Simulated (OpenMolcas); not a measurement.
**TiNH2Cl3 (SMILES [NH2][Ti]([Cl])([Cl])[Cl]): a chain of runs**

Wanted: a single-point energy (HF/ANO-RCC-MB), then a single-point energy (CASSCF(2,2)/ANO-RCC-VDZP), then the energy along one coordinate (CASPT2(2,2)/ANO-RCC-VDZP), then the energy along one coordinate (SC-NEVPT2(2,2)/ANO-RCC-VDZP), then the energy along one coordinate (MC-PDFT[tPBE](2,2)/ANO-RCC-VDZP) of TiNH2Cl3. 

Program for the calculation: OpenMolcas 26.06.

## (1) The system as given

The species is TiNH2Cl3 (7 atoms), meant as a singlet with charge 0. As SMILES, `[NH2][Ti]([Cl])([Cl])[Cl]`. Geometry: relaxed at PBE0-D4/def2-TZVP.

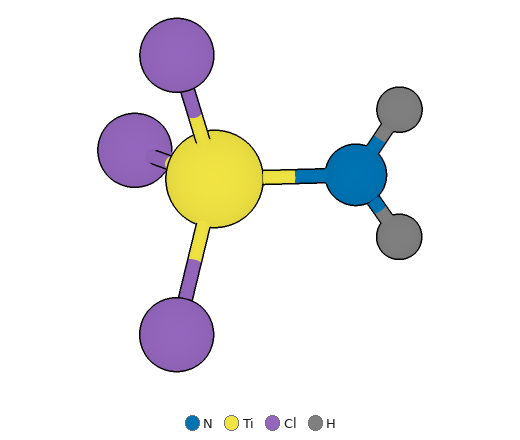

The structure, seen from a chosen angle (nitrogen blue, titanium yellow, chlorine purple, hydrogen grey).

## (2) The energy at HF/ANO-RCC-MB (DKH2) (run 1)

Input file coord.xyz:

```xyz
7

N     -0.676400     0.479600     0.813100
Ti     0.416000    -0.273300    -0.459100
Cl     1.922500    -1.442100     0.599700
Cl    -0.771400    -1.594700    -1.742800
Cl     1.232300     1.358700    -1.654500
H     -1.200200     1.334700     0.679200
H     -0.861700     0.068900     1.718900
```

Input file step1.inp:

```
>>> EXPORT MOLCAS_PRINT=2

&GATEWAY
 Coord=coord.xyz
 Basis=ANO-RCC-MB
 Group=NoSym

&SEWARD

&SCF
 PrOrbitals=0

&LOCALISATION
 Occupied
 Freeze
 Pipek-Mezey

&LOCALISATION
 FileOrb=$Project.LocOrb
 Virtual
 Pipek-Mezey
```

Started as:

```
export MOLCAS_MEM=1860
pymolcas step1.inp > step1.log
```

Standard output:

```text
--- Start Module: gateway ---
[...]
--- Stop Module: gateway /rc=_RC_ALL_IS_WELL_ ---
[...]
      Basis functions           52
[...]
       Convergence after  13 Iterations
[...]
::    Total SCF energy                              -2291.2388988743
[...]
      Total spin, S                                     0.0000000000
[...]
      Total electronic charge=   82.000000
      Total            charge=   -0.000000
[...]
      Dipole Moment (debye):
      Origin of the operator (angstrom)=    0.5433   -0.3769   -0.6279
                   X= -2.2763E+00               Y=  1.7193E+00               Z=  2.8523E+00           Total=  4.0340E+00
      Quadrupole Moment (debye*angstrom):
[...]
--- Start Module: localisation ---
[...]
--- Stop Module: localisation /rc=_RC_ALL_IS_WELL_ ---
--- Start Module: localisation ---
[...]
--- Stop Module: localisation /rc=_RC_ALL_IS_WELL_ ---
[...]
```

It took 7.8 s on 1 thread of Arm Neoverse V1, shared host; peak memory 0.41 GiB.

## (3) A single-point energy at CASSCF(2,2)/ANO-RCC-VDZP (DKH2, RICD fitting) (run 2)

coord.xyz is that of step 2.

Input file step2.inp:

```
* Cl3H2NTi CASSCF

&GATEWAY
 Coord
 coord.xyz
 Basis
 ANO-RCC-MB
 Group
 NoSym

&SEWARD

&RASSCF
 FileOrb
 $CurrDir/step1.LocOrb
 Alter
 2
 1 26 41
 1 42 52
 Spin
 1
 Nactel
 2 0 0
 Inactive
 40
 Ras2
 2
 OrbListing
 Nothing
>>> COPY $Project.RunFile RUNFIL1
>>> COPY $Project.RasOrb INPORB

&GATEWAY
 Coord
 coord.xyz
 Basis
 ANO-RCC-VDZP
 Group
 NoSym
 RICD

&SEWARD
>>> COPY $Project.RunFile RUNFIL2

&EXPBAS

&RASSCF
 FileOrb
 $Project.ExpOrb
 Spin
 1
 Nactel
 2 0 0
 Inactive
 40
 Ras2
 2
 OrbListing
 Nothing
 OrbAppear
 Compact
```

Started as:

```
export MOLCAS_MEM=1860
pymolcas step2.inp > step2.log
```

Standard output:

```text
--- Start Module: gateway ---
[...]
      Basis functions           52
[...]
      Number of active orbitals                  2
[...]
      Spin quantum number                      0.0
[...]
      Active orbitals                            2
[...]
      Number of CSFs                             3
[...]
      Number of root(s) required                 1
[...]
      Convergence after 10 iterations
[...]
      printout of CI-coefficients larger than  0.05 for root  1
      energy=   -2291.254794
      conf/sym  11     Coeff  Weight
             1  20   0.99549 0.99099
             3  02  -0.09490 0.00901
      Natural orbitals and occupation numbers for root  1
      sym 1:   1.981986   0.018014
      ************************************************************************************************************************
      *                                                    Final results                                                     *
[...]
::    RASSCF root number  1 Total energy:  -2291.25479398
[...]
      Basis functions          112
[...]
      Convergence after 14 iterations
[...]
      Natural orbitals and occupation numbers for root  1
      sym 1:   1.983698   0.016302
      ************************************************************************************************************************
      *                                                    Final results                                                     *
[...]
::    RASSCF root number  1 Total energy:  -2291.44121280
[...]
      Total electronic charge=   82.000000
      Total            charge=   -0.000000
[...]
      Dipole Moment (debye):
      Origin of the operator (angstrom)=    0.5433   -0.3769   -0.6279
                   X= -1.6600E+00               Y=  1.3228E+00               Z=  2.2390E+00           Total=  3.0852E+00
      Quadrupole Moment (debye*angstrom):
[...]
```

It took 26 s on 1 thread of Arm Neoverse V1, shared host; peak memory 0.41 GiB.

## (4) An energy scan at CASPT2(2,2)/ANO-RCC-VDZP (DKH2, RICD fitting, ipea shift 0.25 Eh, pt2 variant SS) (run 3)

Input file step3.inp:

```
* Cl3H2NTi CASPT2
>>> COPY $CurrDir/step2.RasOrb $Project.RasOrb
>>> ForEach K in (1, 2, 3, 4, 5, 6, 7, 8, 9)

&GATEWAY
 Coord=$CurrDir/point$K.xyz
 Basis=ANO-RCC-VDZP
 Group=NoSym
 RICD

&SEWARD

&RASSCF
 FileOrb=$Project.RasOrb
 Spin=1
 Nactel=2 0 0
 Inactive=40
 Ras2=2
 OrbListing=Nothing
 OrbAppear=Compact

&CASPT2
 Imaginary=0.2
 Frozen=21
>>> EndDo
```

Started as:

```
export MOLCAS_MEM=1860
pymolcas step3.inp > step3.log
```

Standard output:

```text
[...]
      Basis functions          112
[...]
      Number of active orbitals                  2
[...]
      Spin quantum number                      0.0
[...]
      Active orbitals                            2
[...]
      Number of CSFs                             3
[...]
      Number of root(s) required                 1
[...]
      Convergence after 12 iterations
[...]
      printout of CI-coefficients larger than  0.05 for root  1
      energy=   -2291.429549
      conf/sym  11     Coeff  Weight
             1  20   0.99717 0.99434
             3  02  -0.07521 0.00566
      Natural orbitals and occupation numbers for root  1
      sym 1:   1.988687   0.011313
      ************************************************************************************************************************
      *                                                    Final results                                                     *
[...]
::    RASSCF root number  1 Total energy:  -2291.42954913
[...]
::    CASPT2 Root  1     Total energy:  -2292.43759056
[...]
      Convergence after 12 iterations
[...]
      Natural orbitals and occupation numbers for root  1
      sym 1:   1.983679   0.016321
      ************************************************************************************************************************
      *                                                    Final results                                                     *
[...]
      Convergence after 16 iterations
[...]
      Convergence after 18 iterations
[...]
      Convergence after 25 iterations
[...]
::    RASSCF root number  1 Total energy:  -2291.26807865
[...]
::    CASPT2 Root  1     Total energy:  -2292.26429176
[...]
      Convergence after 18 iterations
[...]
::    RASSCF root number  1 Total energy:  -2291.27042973
[...]
      Reference weight:           0.72680
[...]
::    CASPT2 Root  1     Total energy:  -2292.25933389
[...]
```

It took 3.4 min on 1 thread of Arm Neoverse V1, shared host; peak memory 0.18 GiB.

The scan, from its lowest point:

```tsv
H6–N1 (Å)	energy (kJ/mol)
0.911	31.6
1.012	0.0
1.113	15.0
1.265	78.0
1.467	183.7
1.720	305.0
2.023	409.5
2.428	486.6
3.035	499.6
```

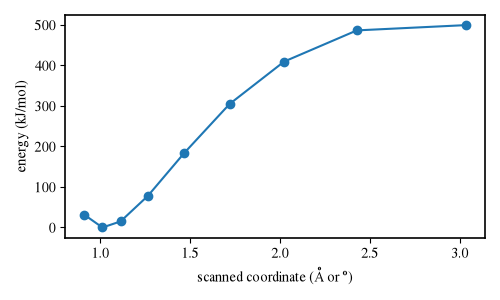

Energy along the scan.

## (5) An energy scan at SC-NEVPT2(2,2)/ANO-RCC-VDZP (DKH2, RICD fitting, pt2 variant SC-NEVPT2) (run 4)

Input file step4.input:

```
>>> COPY $CurrDir/step2.RasOrb $Project.RasOrb
>>> ForEach K in (1, 2, 3, 4, 5, 6, 7, 8, 9)

&GATEWAY
  COORD = $CurrDir/point$K.xyz
  BASIS = ANO-RCC-VDZP
  GROUP = NoSym
  RICD

&SEWARD

&RASSCF
  FILEORB = $Project.RasOrb
  SPIN = 1
  NACTEL = 2 0 0
  INACTIVE = 40
  RAS2 = 2
  ORBLISTING = Nothing
  ORBAPPEAR = Compact

&CASPT2
  SC-NEVPT2
  FROZEN = 21
>>> EndDo
```

Started as:

```
export MOLCAS_MEM=1860
pymolcas step4.input > step4.log
```

Standard output:

```text
--- Start Module: gateway ---
[...]
      Basis functions          112
[...]
      Number of active orbitals                  2
[...]
      Spin quantum number                      0.0
[...]
      Active orbitals                            2
[...]
      Number of CSFs                             3
[...]
      Number of root(s) required                 1
[...]
      Convergence after 12 iterations
[...]
      printout of CI-coefficients larger than  0.05 for root  1
      energy=   -2291.429549
      conf/sym  11     Coeff  Weight
             1  20   0.99717 0.99434
             3  02  -0.07521 0.00566
      Natural orbitals and occupation numbers for root  1
      sym 1:   1.988687   0.011313
      ************************************************************************************************************************
      *                                                    Final results                                                     *
[...]
::    RASSCF root number  1 Total energy:  -2291.42954913
[...]
::    SC-NEVPT2 Root  1     Total energy:  -2292.43432067
[...]
      Convergence after 12 iterations
[...]
      Natural orbitals and occupation numbers for root  1
      sym 1:   1.983679   0.016321
      ************************************************************************************************************************
      *                                                    Final results                                                     *
[...]
      Convergence after 16 iterations
[...]
      Convergence after 18 iterations
[...]
      Convergence after 25 iterations
[...]
::    RASSCF root number  1 Total energy:  -2291.26807865
[...]
::    SC-NEVPT2 Root  1     Total energy:  -2292.25872443
[...]
      Convergence after 18 iterations
[...]
::    RASSCF root number  1 Total energy:  -2291.27042973
[...]
::    SC-NEVPT2 Root  1     Total energy:  -2292.25509883
[...]
```

It took 3.3 min on 1 thread of Arm Neoverse V1, shared host; peak memory 0.18 GiB.

The scan, from its lowest point:

```tsv
H6–N1 (Å)	energy (kJ/mol)
0.911	33.5
1.012	0.0
1.113	13.3
1.265	74.6
1.467	180.3
1.720	305.2
2.023	415.4
2.428	494.5
3.035	504.0
```

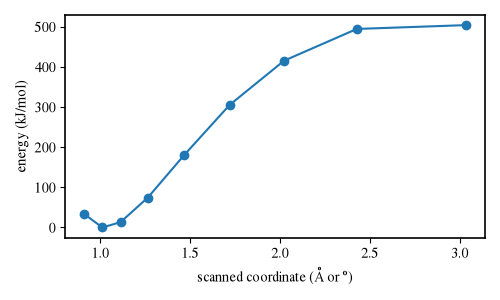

Energy along the scan.

## (6) An energy scan at MC-PDFT[tPBE](2,2)/ANO-RCC-VDZP (DKH2, RICD fitting) (run 5)

Input file step5.input:

```
>>> EXPORT MOLCAS_PRINT=2
>>> COPY $CurrDir/step2.RasOrb $Project.RasOrb
>>> ForEach K in (1, 2, 3, 4, 5, 6, 7, 8, 9)
&GATEWAY
Coord = $CurrDir/point$K.xyz
Basis = ANO-RCC-VDZP
Group = NoSym
RICD
&SEWARD
&RASSCF
FileOrb = $Project.RasOrb
Spin = 1
Nactel = 2 0 0
Inactive = 40
Ras2 = 2
OrbListing = Nothing
OrbAppear = Compact
&MCPDFT
KSDFT = T:PBE
>>> EndDo
```

Started as:

```
export MOLCAS_MEM=1860
pymolcas step5.input > step5.log
```

Standard output:

```text
--- Start Module: gateway ---
[...]
      Basis functions          112
[...]
      Number of active orbitals                  2
[...]
      Spin quantum number                      0.0
[...]
      Active orbitals                            2
[...]
      Number of CSFs                             3
[...]
      Number of root(s) required                 1
[...]
      Convergence after 12 iterations
[...]
      printout of CI-coefficients larger than  0.05 for root  1
      energy=   -2291.429549
      conf/sym  11     Coeff  Weight
             1  20   0.99717 0.99434
             3  02  -0.07521 0.00566
      Natural orbitals and occupation numbers for root  1
      sym 1:   1.988687   0.011313
      ************************************************************************************************************************
      *                                                    Final results                                                     *
[...]
::    RASSCF root number  1 Total energy:  -2291.42954913
[...]
::    MCPDFT root number  1 Total energy:  -2294.10163173
[...]
      Convergence after 12 iterations
[...]
      Natural orbitals and occupation numbers for root  1
      sym 1:   1.983679   0.016321
      ************************************************************************************************************************
      *                                                    Final results                                                     *
[...]
      Convergence after 16 iterations
[...]
      Convergence after 18 iterations
[...]
      Convergence after 25 iterations
[...]
::    RASSCF root number  1 Total energy:  -2291.26807865
[...]
::    MCPDFT root number  1 Total energy:  -2293.91866539
[...]
      Convergence after 18 iterations
[...]
::    RASSCF root number  1 Total energy:  -2291.27042973
[...]
::    MCPDFT root number  1 Total energy:  -2293.91531685
[...]
```

Run time: 3.3 min. Hardware: 1 thread of Arm Neoverse V1, shared host; peak memory 0.18 GiB.

The scan, from its lowest point:

```tsv
H6–N1 (Å)	energy (kJ/mol)
0.911	31.5
1.012	0.0
1.113	14.9
1.265	78.0
1.467	185.1
1.720	311.5
2.023	426.0
2.428	511.9
3.035	520.7
```

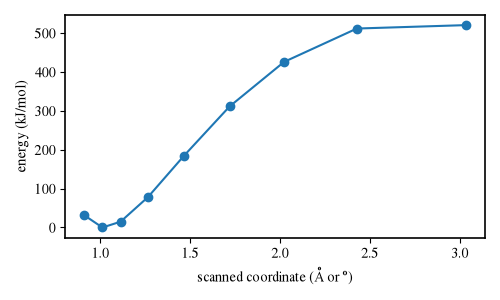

Energy along the scan.

## (7) Outcome

| quantity | value |
| --- | --- |
| run 1, HF/ANO-RCC-MB: total energy | -2291.23890 Eh |
| run 1, HF/ANO-RCC-MB: dipole moment | 4.03 D |
| run 1, HF/ANO-RCC-MB: HOMO energy | -12.40 eV |
| run 1, HF/ANO-RCC-MB: LUMO energy | 0.03 eV |
| run 1, HF/ANO-RCC-MB: HOMO–LUMO gap | 12.43 eV |
| run 2, CASSCF(2,2)/ANO-RCC-VDZP: total energy | -2291.44121 Eh |
| run 2, CASSCF(2,2)/ANO-RCC-VDZP: dipole moment (CASSCF density) | 3.09 D |
| run 3, CASPT2(2,2)/ANO-RCC-VDZP: lowest energy of the scan | -2292.44963 Eh |
| run 4, SC-NEVPT2(2,2)/ANO-RCC-VDZP: lowest energy of the scan | -2292.44707 Eh |
| run 5, MC-PDFT[tPBE](2,2)/ANO-RCC-VDZP: lowest energy of the scan | -2294.11363 Eh |
